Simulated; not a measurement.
| atom | x (Å) | y (Å) | z (Å) |
| --- | --- | --- | --- |
| C | -0.1597 | 1.1348 | -1.5161 |
| C | 0.3579 | 0.8301 | -0.3597 |
| Si | 0.2299 | -0.8980 | 0.3360 |
| O | -0.6121 | -0.9214 | 1.7533 |
| H | -0.2598 | 1.9856 | -2.1776 |
| H | 0.8796 | 1.5973 | 0.2271 |
| H | 1.5750 | -1.4079 | 0.6936 |
| H | -0.4032 | -1.7534 | -0.7008 |
| H | -1.5191 | -0.6134 | 1.7270 |

Geometry: PBE0-D4/def2-TZVP.

Level of theory: UKS PBE0-D4/def2-TZVPP.

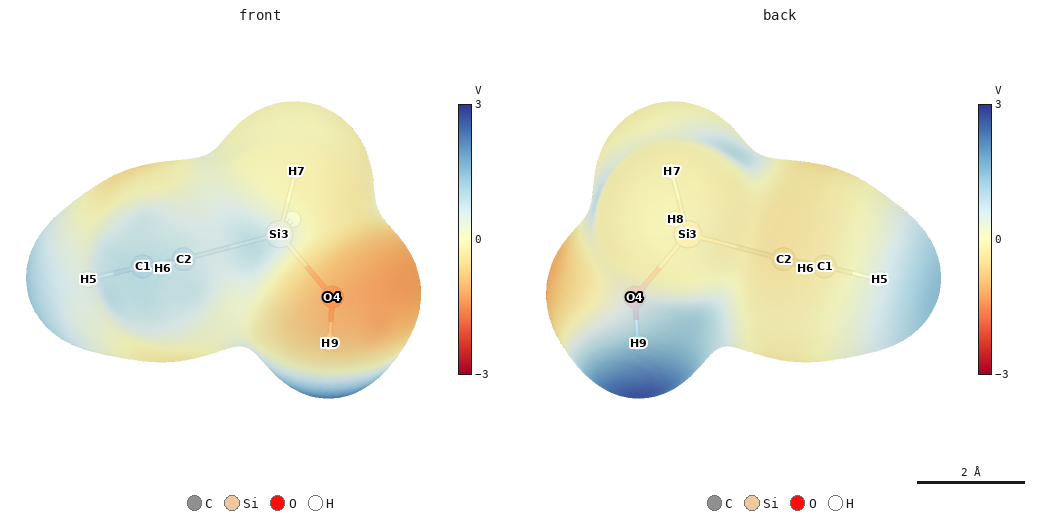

C2H5OSi (SMILES [CH]=C[SiH2]O) (doublet). The electrostatic potential painted on the density surface at 0.002 e/bohr³, seen from the front and from behind; red is negative and blue positive.

> Where is the surface potential most negative and most positive?

The most negative region (about −1.4 V) lies over O4, the most positive (about +2.6 V) over H9. O4 is a likely acceptor of a hydrogen bond.

The PBE0-D4/def2-TZVPP single point behind this (9 atoms in its input) took 5.5 s of wall time on 2 threads of AMD EPYC 7R13. Command: `dft run in.yaml --threads 2 --pin off --events-out ev --progress --plain --max-ram 22528MiB --backend cpu`. The host was shared, and the program was a development build.
